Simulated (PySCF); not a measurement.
# H2NO···C3H3: magnetic exchange

What do calculations give for the magnetic exchange of H2NO···C3H3?

Computed with PySCF 2.14.0 and routines of our own; the level stands in each step. Atoms count from 0.

## Step 1: The system as given

10 atoms, charge 0, high-spin multiplicity 3; geometry from: GFN2-xTB fragments, placed rigidly.

The system (radical pair): H2NO···C3H3. The radical centres are 2.12 Å apart, edge to face; the spin sites are atoms 0, 1, 2, 3 (1 unpaired) and atoms 4, 5, 6, 7, 8, 9 (1 unpaired).

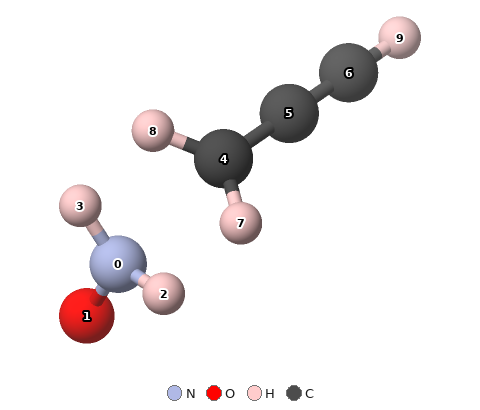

The starting geometry (nitrogen light blue, oxygen red, hydrogen pink, carbon dark grey).

## Step 2: Magnetic exchange: CASSCF and SC-NEVPT2/def2-SVP (2,2)

The job: settings as JSON, then the geometry in Å.

```
{"job": {"kind": "cas", "basis": "def2-SVP", "active": "magnetic", "zfs": true}, "charge": 0, "high_spin_multiplicity": 3, "spin_sites": [[[0, 1, 2, 3], 1], [[4, 5, 6, 7, 8, 9], 1]]}
N     -0.812300     0.000000    -1.560100
O     -2.084100    -0.000200    -1.679300
H     -0.315200     0.878100    -1.686600
H     -0.314600    -0.877800    -1.686600
C      0.587700     0.000000     0.027500
C      0.587300    -0.000600     1.379400
C      0.587800    -0.000100     2.598700
H      0.587800     0.925200    -0.519700
H      0.587800    -0.924800    -0.520200
H      0.587900     0.000200     3.647000
```

Method: CASSCF and SC-NEVPT2/def2-SVP spin states, gas phase.

Launch:

```bash
$ OMP_NUM_THREADS=1 python exch_run.py task.json out
```

This one command runs all jobs of the session in turn.

Log:

```text
start orbitals: natural orbitals of the high-spin HF determinant (converged)
active space: 2 electrons in 2 orbitals, 18 closed; orbitals optimised for multiplicities 3 1
macro   0  E = -245.3481149855  dE =  0.000e+00  |g| = 1.182e-01
macro   1  E = -245.3509421253  dE = -2.827e-03  |g| = 5.022e-02
macro   2  E = -245.3521290924  dE = -1.187e-03  |g| = 4.075e-02
macro   3  E = -245.3529567046  dE = -8.276e-04  |g| = 4.110e-02
macro   4  E = -245.3535738268  dE = -6.171e-04  |g| = 2.561e-02
macro   5  E = -245.3537287705  dE = -1.549e-04  |g| = 9.885e-03
macro   6  E = -245.3537527811  dE = -2.401e-05  |g| = 3.433e-03
macro   7  E = -245.3537553485  dE = -2.567e-06  |g| = 1.876e-03
macro   8  E = -245.3537560812  dE = -7.327e-07  |g| = 1.076e-03
macro   9  E = -245.3537562815  dE = -2.003e-07  |g| = 4.502e-04
macro  10  E = -245.3537563386  dE = -5.716e-08  |g| = 1.438e-04
CASSCF converged, mean energy = -245.3537563386
2S+1 = 3  root 0  E(CAS) = -245.34241747  E(NEVPT2) = -246.07620165  occupations 1.000 1.000
2S+1 = 1  root 0  E(CAS) = -245.36509521  E(NEVPT2) = -246.10714972  occupations 1.513 0.487
2S+1 = 1  root 1  E(CAS) = -245.00788662  E(NEVPT2) = -245.99363390  occupations 1.820 0.180
2S+1 = 1  root 2  E(CAS) = -244.94292268  E(NEVPT2) = -245.99820402  occupations 1.902 0.098
D(spin-spin) = -0.1314 cm-1, E/D = 0.079
D(spin-orbit) = 0.0010 cm-1, D(total) = -0.1319 cm-1, E/D = 0.082
```

Wall time 2.2 s (1 thread of AMD EPYC 9B14, shared host).

In short:

```
                   quantity           value
                 J (CASSCF)      -2489 cm⁻¹
                 J (NEVPT2)      -3396 cm⁻¹
low less high spin (NEVPT2)  -19.4 kcal/mol
         diradical index y0            0.49
               zero-field D     -0.132 cm⁻¹
```

Mulliken spin populations of the high-spin state:

```
atom  value (e)
  N0       0.24
  O1       0.75
  H2       0.01
  H3       0.01
  C4       0.78
  C5       0.01
  C6       0.18
  H7       0.01
  H8       0.01
  H9       0.00
```

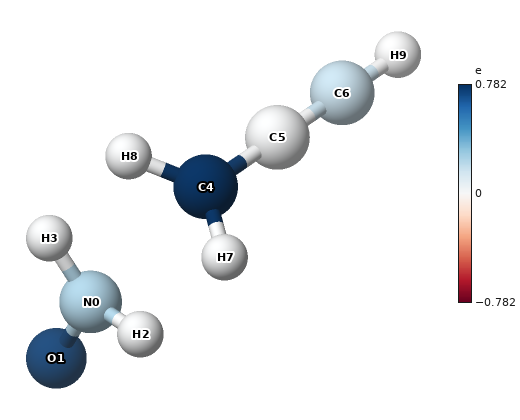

Mulliken spin populations of the high-spin state, as colours on the atoms.

## Step 3: Magnetic exchange: HF/def2-SVP

Settings changed since step 2:

```diff
@@ -1,2 +1,2 @@
-{"job": {"kind": "cas", "basis": "def2-SVP", "active": "magnetic", "zfs": true}, "charge": 0, "high_spin_multiplicity": 3, "spin_sites": [[[0, 1, 2, 3], 1], [[4, 5, 6, 7, 8, 9], 1]]}
+{"job": {"kind": "bs", "xc": "HF", "basis": "def2-SVP", "rks": true}, "charge": 0, "high_spin_multiplicity": 3, "spin_sites": [[[0, 1, 2, 3], 1], [[4, 5, 6, 7, 8, 9], 1]]}
 N     -0.812300     0.000000    -1.560100
```

Level: HF/def2-SVP high-spin, broken-symmetry and restricted single points, gas phase.

Log:

```text
high-spin state, multiplicity 3
final grid: 82688 points
cycle   1  E = -245.1605350680  dE =  1.046e+00  |g| = 5.688e-01  |ddm| = 2.387e+00
cycle   2  E = -245.2715483699  dE = -1.110e-01  |g| = 4.489e-01  |ddm| = 8.455e-01
cycle   3  E = -245.3477740698  dE = -7.623e-02  |g| = 7.677e-02  |ddm| = 3.494e-01
cycle   4  E = -245.3582221574  dE = -1.045e-02  |g| = 4.560e-02  |ddm| = 1.703e-01
cycle   5  E = -245.3627630591  dE = -4.541e-03  |g| = 3.302e-02  |ddm| = 9.620e-02
cycle   6  E = -245.3657094867  dE = -2.946e-03  |g| = 2.175e-02  |ddm| = 8.722e-02
cycle   7  E = -245.3673865852  dE = -1.677e-03  |g| = 1.227e-02  |ddm| = 7.801e-02
cycle   8  E = -245.3680541143  dE = -6.675e-04  |g| = 7.431e-03  |ddm| = 4.999e-02
cycle   9  E = -245.3683558823  dE = -3.018e-04  |g| = 4.610e-03  |ddm| = 3.808e-02
cycle  10  E = -245.3684716363  dE = -1.158e-04  |g| = 3.331e-03  |ddm| = 2.222e-02
cycle  11  E = -245.3685343334  dE = -6.270e-05  |g| = 2.320e-03  |ddm| = 1.593e-02
cycle  12  E = -245.3685761404  dE = -4.181e-05  |g| = 1.382e-03  |ddm| = 1.856e-02
cycle  13  E = -245.3685863666  dE = -1.023e-05  |g| = 6.595e-04  |ddm| = 9.319e-03
cycle  14  E = -245.3685879526  dE = -1.586e-06  |g| = 3.131e-04  |ddm| = 3.873e-03
cycle  15  E = -245.3685882235  dE = -2.709e-07  |g| = 1.555e-04  |ddm| = 1.445e-03
cycle  16  E = -245.3685882835  dE = -5.998e-08  |g| = 6.341e-05  |ddm| = 6.323e-04
cycle  17  E = -245.3685882931  dE = -9.573e-09  |g| = 2.731e-05  |ddm| = 2.355e-04
converged SCF energy = -245.3685882931

broken-symmetry state, M_S = 0, start: spins of the second site flipped
final grid: 82688 points
cycle   1  E = -245.3661016585  dE = -2.928e-02  |g| = 6.291e-02  |ddm| = 2.396e-01
cycle   2  E = -245.3719631827  dE = -5.862e-03  |g| = 3.559e-02  |ddm| = 1.205e-01
cycle   3  E = -245.3749429145  dE = -2.980e-03  |g| = 2.130e-02  |ddm| = 1.044e-01
cycle   4  E = -245.3758356821  dE = -8.928e-04  |g| = 1.425e-02  |ddm| = 4.490e-02
cycle   5  E = -245.3766258634  dE = -7.902e-04  |g| = 9.624e-03  |ddm| = 5.056e-02
cycle   6  E = -245.3770923627  dE = -4.665e-04  |g| = 7.616e-03  |ddm| = 3.820e-02
cycle   7  E = -245.3776034659  dE = -5.111e-04  |g| = 4.683e-03  |ddm| = 6.060e-02
cycle   8  E = -245.3777774315  dE = -1.740e-04  |g| = 2.749e-03  |ddm| = 3.745e-02
cycle   9  E = -245.3778212592  dE = -4.383e-05  |g| = 1.429e-03  |ddm| = 1.940e-02
cycle  10  E = -245.3778301778  dE = -8.919e-06  |g| = 8.222e-04  |ddm| = 6.628e-03
cycle  11  E = -245.3778336407  dE = -3.463e-06  |g| = 3.642e-04  |ddm| = 5.252e-03
cycle  12  E = -245.3778340339  dE = -3.932e-07  |g| = 2.239e-04  |ddm| = 1.109e-03
cycle  13  E = -245.3778342072  dE = -1.733e-07  |g| = 1.306e-04  |ddm| = 9.096e-04
cycle  14  E = -245.3778342608  dE = -5.361e-08  |g| = 7.535e-05  |ddm| = 5.099e-04
cycle  15  E = -245.3778342821  dE = -2.134e-08  |g| = 4.605e-05  |ddm| = 3.078e-04
cycle  16  E = -245.3778342885  dE = -6.396e-09  |g| = 1.893e-05  |ddm| = 2.011e-04
converged SCF energy = -245.3778342885

<S^2> high spin = 2.2178, broken symmetry = 1.1567
E(HS) - E(BS) = 2029.26 cm-1
J_noodleman = -2029.26 cm-1
J_unprojected = -1014.63 cm-1
J_yamaguchi = -1912.41 cm-1

restricted closed-shell singlet
final grid: 82688 points
cycle   1  E = -244.9590033334  dE =  1.663e-01  |g| = 1.147e+00  |ddm| = 1.886e+00
cycle   2  E = -244.8847161792  dE =  7.429e-02  |g| = 1.295e+00  |ddm| = 2.212e+00
cycle   3  E = -245.2867672340  dE = -4.021e-01  |g| = 1.124e-01  |ddm| = 1.161e+00
cycle   4  E = -245.2927275718  dE = -5.960e-03  |g| = 4.841e-02  |ddm| = 3.064e-01
cycle   5  E = -245.2942703662  dE = -1.543e-03  |g| = 3.211e-02  |ddm| = 1.204e-01
cycle   6  E = -245.2950069197  dE = -7.366e-04  |g| = 8.176e-03  |ddm| = 1.210e-01
cycle   7  E = -245.2950733636  dE = -6.644e-05  |g| = 2.999e-03  |ddm| = 2.812e-02
cycle   8  E = -245.2950805780  dE = -7.214e-06  |g| = 1.654e-03  |ddm| = 1.057e-02
cycle   9  E = -245.2950829237  dE = -2.346e-06  |g| = 8.497e-04  |ddm| = 3.391e-03
cycle  10  E = -245.2950841570  dE = -1.233e-06  |g| = 4.293e-04  |ddm| = 3.884e-03
cycle  11  E = -245.2950844411  dE = -2.842e-07  |g| = 1.288e-04  |ddm| = 2.005e-03
cycle  12  E = -245.2950844612  dE = -2.008e-08  |g| = 5.065e-05  |ddm| = 5.275e-04
cycle  13  E = -245.2950844633  dE = -2.063e-09  |g| = 1.352e-05  |ddm| = 1.869e-04
converged SCF energy = -245.2950844633
```

Wall time 1.3 s (1 thread of AMD EPYC 9B14, shared host).

The high-spin determinant is itself spin-contaminated (⟨S²⟩ 2.22 against 2.00), which the projection doesn't allow for.

In short:

```
                                                                           quantity           value
                                                                      J (Yamaguchi)      -1912 cm⁻¹
                                                      low less high spin, projected  -12.1 kcal/mol
closed shell less high spin (no spin gap: the broken-symmetry state lies far lower)   46.1 kcal/mol
```

## Step 4: Magnetic exchange: CAM-B3LYP/def2-SVP

Settings changed since step 3:

```diff
@@ -1,2 +1,2 @@
-{"job": {"kind": "bs", "xc": "HF", "basis": "def2-SVP", "rks": true}, "charge": 0, "high_spin_multiplicity": 3, "spin_sites": [[[0, 1, 2, 3], 1], [[4, 5, 6, 7, 8, 9], 1]]}
+{"job": {"kind": "bs", "xc": "CAM-B3LYP", "grid": 1, "basis": "def2-SVP", "rks": true}, "charge": 0, "high_spin_multiplicity": 3, "spin_sites": [[[0, 1, 2, 3], 1], [[4, 5, 6, 7, 8, 9], 1]]}
 N     -0.812300     0.000000    -1.560100
```

Method: CAM-B3LYP/def2-SVP high-spin, broken-symmetry and restricted single points, gas phase.

Log:

```text
high-spin state, multiplicity 3
final grid: 38200 points
cycle   1  E = -246.7030903309  dE = -2.684e-02  |g| = 6.154e-02  |ddm| = 7.332e-01
cycle   2  E = -246.7067351870  dE = -3.645e-03  |g| = 4.140e-02  |ddm| = 1.359e-01
cycle   3  E = -246.7080298016  dE = -1.295e-03  |g| = 1.940e-02  |ddm| = 5.001e-02
cycle   4  E = -246.7087769214  dE = -7.471e-04  |g| = 1.344e-02  |ddm| = 5.326e-02
cycle   5  E = -246.7090517621  dE = -2.748e-04  |g| = 5.063e-03  |ddm| = 2.958e-02
cycle   6  E = -246.7091263334  dE = -7.457e-05  |g| = 2.870e-03  |ddm| = 1.781e-02
cycle   7  E = -246.7091476047  dE = -2.127e-05  |g| = 1.194e-03  |ddm| = 9.246e-03
cycle   8  E = -246.7091533239  dE = -5.719e-06  |g| = 7.203e-04  |ddm| = 6.027e-03
cycle   9  E = -246.7091538306  dE = -5.068e-07  |g| = 3.104e-04  |ddm| = 1.414e-03
cycle  10  E = -246.7091539472  dE = -1.166e-07  |g| = 8.574e-05  |ddm| = 7.106e-04
cycle  11  E = -246.7091539633  dE = -1.609e-08  |g| = 4.285e-05  |ddm| = 2.601e-04
cycle  12  E = -246.7091539675  dE = -4.122e-09  |g| = 2.457e-05  |ddm| = 1.361e-04
converged SCF energy = -246.7091539675

broken-symmetry state, M_S = 0, start: spins of the second site flipped
final grid: 38200 points
cycle   1  E = -246.7232621097  dE = -2.274e-02  |g| = 4.340e-02  |ddm| = 2.895e-01
cycle   2  E = -246.7266398432  dE = -3.378e-03  |g| = 3.887e-02  |ddm| = 1.363e-01
cycle   3  E = -246.7276311707  dE = -9.913e-04  |g| = 2.027e-02  |ddm| = 4.963e-02
cycle   4  E = -246.7283315188  dE = -7.003e-04  |g| = 5.261e-03  |ddm| = 7.957e-02
cycle   5  E = -246.7283794519  dE = -4.793e-05  |g| = 4.330e-03  |ddm| = 1.770e-02
cycle   6  E = -246.7284034199  dE = -2.397e-05  |g| = 1.611e-03  |ddm| = 1.240e-02
cycle   7  E = -246.7284073551  dE = -3.935e-06  |g| = 6.671e-04  |ddm| = 4.152e-03
cycle   8  E = -246.7284086450  dE = -1.290e-06  |g| = 2.584e-04  |ddm| = 2.687e-03
cycle   9  E = -246.7284088000  dE = -1.550e-07  |g| = 1.156e-04  |ddm| = 8.959e-04
cycle  10  E = -246.7284088300  dE = -3.005e-08  |g| = 5.582e-05  |ddm| = 3.707e-04
cycle  11  E = -246.7284088400  dE = -9.946e-09  |g| = 3.468e-05  |ddm| = 2.150e-04
converged SCF energy = -246.7284088400

<S^2> high spin = 2.0320, broken symmetry = 0.7574
E(HS) - E(BS) = 4225.96 cm-1
J_noodleman = -4225.96 cm-1
J_unprojected = -2112.98 cm-1
J_yamaguchi = -3315.53 cm-1

restricted closed-shell singlet
final grid: 38200 points
cycle   1  E = -246.4686487732  dE =  2.017e-01  |g| = 9.684e-01  |ddm| = 1.243e+00
cycle   2  E = -245.8975405038  dE =  5.711e-01  |g| = 1.785e+00  |ddm| = 2.345e+00
cycle   3  E = -246.7016821745  dE = -8.041e-01  |g| = 2.146e-01  |ddm| = 1.574e+00
cycle   4  E = -246.7051873141  dE = -3.505e-03  |g| = 1.529e-01  |ddm| = 2.471e-01
cycle   5  E = -246.7110962023  dE = -5.909e-03  |g| = 2.192e-02  |ddm| = 1.474e-01
cycle   6  E = -246.7112222523  dE = -1.261e-04  |g| = 7.777e-03  |ddm| = 4.291e-02
cycle   7  E = -246.7112467208  dE = -2.447e-05  |g| = 1.294e-03  |ddm| = 1.729e-02
cycle   8  E = -246.7112478390  dE = -1.118e-06  |g| = 7.301e-04  |ddm| = 5.020e-03
cycle   9  E = -246.7112480054  dE = -1.664e-07  |g| = 2.541e-04  |ddm| = 1.154e-03
cycle  10  E = -246.7112480249  dE = -1.950e-08  |g| = 1.307e-04  |ddm| = 4.533e-04
cycle  11  E = -246.7112480302  dE = -5.225e-09  |g| = 2.729e-05  |ddm| = 1.708e-04
converged SCF energy = -246.7112480302
```

Wall time 6.6 s (1 thread of AMD EPYC 9B14, shared host); peak memory 0.37 GiB.

Key values:

```
                                                                           quantity           value
                                                                      J (Yamaguchi)      -3316 cm⁻¹
                                                      low less high spin, projected  -19.3 kcal/mol
closed shell less high spin (no spin gap: the broken-symmetry state lies far lower)   -1.3 kcal/mol
```

## Step 5: Magnetic exchange: CASSCF and SC-NEVPT2/def2-SVP (4,4)

Settings changed since step 4:

```diff
@@ -1,2 +1,2 @@
-{"job": {"kind": "bs", "xc": "CAM-B3LYP", "grid": 1, "basis": "def2-SVP", "rks": true}, "charge": 0, "high_spin_multiplicity": 3, "spin_sites": [[[0, 1, 2, 3], 1], [[4, 5, 6, 7, 8, 9], 1]]}
+{"job": {"kind": "cas", "basis": "def2-SVP", "active": "natural", "max": 4, "thr": 0.008, "zfs": false}, "charge": 0, "high_spin_multiplicity": 3, "spin_sites": [[[0, 1, 2, 3], 1], [[4, 5, 6, 7, 8, 9], 1]]}
 N     -0.812300     0.000000    -1.560100
```

Method: CASSCF and SC-NEVPT2/def2-SVP spin states, gas phase.

Log:

```text
start orbitals: natural orbitals of the high-spin HF determinant (converged)
active space: 4 electrons in 4 orbitals, 17 closed; orbitals optimised for multiplicities 3 1
macro   0  E = -245.3815800396  dE =  0.000e+00  |g| = 1.011e-01
macro   1  E = -245.3834145124  dE = -1.834e-03  |g| = 3.668e-02
macro   2  E = -245.3835873512  dE = -1.728e-04  |g| = 2.352e-02
macro   3  E = -245.3836340260  dE = -4.667e-05  |g| = 4.916e-03
macro   4  E = -245.3836434249  dE = -9.399e-06  |g| = 2.233e-03
macro   5  E = -245.3836464904  dE = -3.065e-06  |g| = 1.513e-03
macro   6  E = -245.3836477240  dE = -1.234e-06  |g| = 9.203e-04
macro   7  E = -245.3836481559  dE = -4.319e-07  |g| = 5.334e-04
macro   8  E = -245.3836482888  dE = -1.329e-07  |g| = 3.106e-04
macro   9  E = -245.3836483288  dE = -4.005e-08  |g| = 1.534e-04
CASSCF converged, mean energy = -245.3836483288
2S+1 = 3  root 0  E(CAS) = -245.37345211  E(NEVPT2) = -246.08058577  occupations 1.934 1.004 0.997 0.066
2S+1 = 1  root 0  E(CAS) = -245.39384455  E(NEVPT2) = -246.10803626  occupations 1.938 1.476 0.525 0.061
```

It took 0.6 s on 1 thread of AMD EPYC 9B14, shared host; peak memory 0.35 GiB.

In short:

```
                   quantity           value
                 J (CASSCF)      -2238 cm⁻¹
                 J (NEVPT2)      -3012 cm⁻¹
low less high spin (NEVPT2)  -17.2 kcal/mol
         diradical index y0            0.53
```

## Step 6: Magnetic exchange: HF/def2-SVP, X2C

Settings changed since step 5:

```diff
@@ -1,2 +1,2 @@
-{"job": {"kind": "cas", "basis": "def2-SVP", "active": "natural", "max": 4, "thr": 0.008, "zfs": false}, "charge": 0, "high_spin_multiplicity": 3, "spin_sites": [[[0, 1, 2, 3], 1], [[4, 5, 6, 7, 8, 9], 1]]}
+{"job": {"kind": "bs", "xc": "HF", "basis": "def2-SVP", "rks": true, "x2c": true}, "charge": 0, "high_spin_multiplicity": 3, "spin_sites": [[[0, 1, 2, 3], 1], [[4, 5, 6, 7, 8, 9], 1]]}
 N     -0.812300     0.000000    -1.560100
```

With the program's defaults for keys left out, this is: HF/def2-SVP high-spin, broken-symmetry and restricted single points, scalar X2C, gas phase.

Log:

```text
high-spin state, multiplicity 3
final grid: 82688 points
cycle   1  E = -245.2777938067  dE =  1.050e+00  |g| = 5.694e-01  |ddm| = 2.385e+00
cycle   2  E = -245.3886288077  dE = -1.108e-01  |g| = 4.502e-01  |ddm| = 8.462e-01
cycle   3  E = -245.4653261872  dE = -7.670e-02  |g| = 7.676e-02  |ddm| = 3.506e-01
cycle   4  E = -245.4757878958  dE = -1.046e-02  |g| = 4.561e-02  |ddm| = 1.706e-01
cycle   5  E = -245.4803393030  dE = -4.551e-03  |g| = 3.305e-02  |ddm| = 9.637e-02
cycle   6  E = -245.4832831433  dE = -2.944e-03  |g| = 2.179e-02  |ddm| = 8.705e-02
cycle   7  E = -245.4849705127  dE = -1.687e-03  |g| = 1.226e-02  |ddm| = 7.839e-02
cycle   8  E = -245.4856414905  dE = -6.710e-04  |g| = 7.405e-03  |ddm| = 5.031e-02
cycle   9  E = -245.4859422676  dE = -3.008e-04  |g| = 4.599e-03  |ddm| = 3.811e-02
cycle  10  E = -245.4860574552  dE = -1.152e-04  |g| = 3.325e-03  |ddm| = 2.214e-02
cycle  11  E = -245.4861202321  dE = -6.278e-05  |g| = 2.313e-03  |ddm| = 1.601e-02
cycle  12  E = -245.4861617011  dE = -4.147e-05  |g| = 1.374e-03  |ddm| = 1.849e-02
cycle  13  E = -245.4861718352  dE = -1.013e-05  |g| = 6.538e-04  |ddm| = 9.313e-03
cycle  14  E = -245.4861733816  dE = -1.546e-06  |g| = 3.134e-04  |ddm| = 3.812e-03
cycle  15  E = -245.4861736514  dE = -2.698e-07  |g| = 1.566e-04  |ddm| = 1.443e-03
cycle  16  E = -245.4861737122  dE = -6.082e-08  |g| = 6.344e-05  |ddm| = 6.369e-04
cycle  17  E = -245.4861737219  dE = -9.728e-09  |g| = 2.665e-05  |ddm| = 2.403e-04
converged SCF energy = -245.4861737219

broken-symmetry state, M_S = 0, start: spins of the second site flipped
final grid: 82688 points
cycle   1  E = -245.4836584621  dE = -2.926e-02  |g| = 6.289e-02  |ddm| = 2.395e-01
cycle   2  E = -245.4895177548  dE = -5.859e-03  |g| = 3.559e-02  |ddm| = 1.205e-01
cycle   3  E = -245.4924983747  dE = -2.981e-03  |g| = 2.131e-02  |ddm| = 1.045e-01
cycle   4  E = -245.4933922129  dE = -8.938e-04  |g| = 1.426e-02  |ddm| = 4.496e-02
cycle   5  E = -245.4941830713  dE = -7.909e-04  |g| = 9.629e-03  |ddm| = 5.062e-02
cycle   6  E = -245.4946500687  dE = -4.670e-04  |g| = 7.623e-03  |ddm| = 3.823e-02
cycle   7  E = -245.4951623848  dE = -5.123e-04  |g| = 4.690e-03  |ddm| = 6.070e-02
cycle   8  E = -245.4953370625  dE = -1.747e-04  |g| = 2.753e-03  |ddm| = 3.757e-02
cycle   9  E = -245.4953810315  dE = -4.397e-05  |g| = 1.431e-03  |ddm| = 1.945e-02
cycle  10  E = -245.4953899752  dE = -8.944e-06  |g| = 8.226e-04  |ddm| = 6.642e-03
cycle  11  E = -245.4953934428  dE = -3.468e-06  |g| = 3.640e-04  |ddm| = 5.261e-03
cycle  12  E = -245.4953938355  dE = -3.927e-07  |g| = 2.238e-04  |ddm| = 1.107e-03
cycle  13  E = -245.4953940087  dE = -1.731e-07  |g| = 1.306e-04  |ddm| = 9.084e-04
cycle  14  E = -245.4953940622  dE = -5.358e-08  |g| = 7.541e-05  |ddm| = 5.094e-04
cycle  15  E = -245.4953940837  dE = -2.142e-08  |g| = 4.594e-05  |ddm| = 3.094e-04
cycle  16  E = -245.4953940900  dE = -6.370e-09  |g| = 1.895e-05  |ddm| = 2.008e-04
converged SCF energy = -245.4953940900

<S^2> high spin = 2.2181, broken symmetry = 1.1571
E(HS) - E(BS) = 2023.64 cm-1
J_noodleman = -2023.64 cm-1
J_unprojected = -1011.82 cm-1
J_yamaguchi = -1907.38 cm-1

restricted closed-shell singlet
final grid: 82688 points
cycle   1  E = -245.0755559605  dE =  1.670e-01  |g| = 1.148e+00  |ddm| = 1.888e+00
cycle   2  E = -245.0004586167  dE =  7.510e-02  |g| = 1.297e+00  |ddm| = 2.216e+00
cycle   3  E = -245.4042108051  dE = -4.038e-01  |g| = 1.126e-01  |ddm| = 1.163e+00
cycle   4  E = -245.4101950469  dE = -5.984e-03  |g| = 4.856e-02  |ddm| = 3.071e-01
cycle   5  E = -245.4117468843  dE = -1.552e-03  |g| = 3.221e-02  |ddm| = 1.206e-01
cycle   6  E = -245.4124893352  dE = -7.425e-04  |g| = 8.205e-03  |ddm| = 1.215e-01
cycle   7  E = -245.4125563690  dE = -6.703e-05  |g| = 3.010e-03  |ddm| = 2.822e-02
cycle   8  E = -245.4125636402  dE = -7.271e-06  |g| = 1.658e-03  |ddm| = 1.061e-02
cycle   9  E = -245.4125659973  dE = -2.357e-06  |g| = 8.515e-04  |ddm| = 3.402e-03
cycle  10  E = -245.4125672348  dE = -1.237e-06  |g| = 4.304e-04  |ddm| = 3.896e-03
cycle  11  E = -245.4125675206  dE = -2.858e-07  |g| = 1.295e-04  |ddm| = 2.011e-03
cycle  12  E = -245.4125675409  dE = -2.034e-08  |g| = 5.114e-05  |ddm| = 5.302e-04
cycle  13  E = -245.4125675430  dE = -2.107e-09  |g| = 1.377e-05  |ddm| = 1.883e-04
converged SCF energy = -245.4125675430
```

Wall time 2.3 s (1 thread of AMD EPYC 9B14, shared host); peak memory 0.35 GiB.

The high-spin determinant is itself spin-contaminated (⟨S²⟩ 2.22 against 2.00), which the projection doesn't allow for.

Key values:

```
                                                                           quantity           value
                                                                      J (Yamaguchi)      -1907 cm⁻¹
                                                      low less high spin, projected  -12.1 kcal/mol
closed shell less high spin (no spin gap: the broken-symmetry state lies far lower)   46.2 kcal/mol
```

(Part 1 of 2 ends here.)
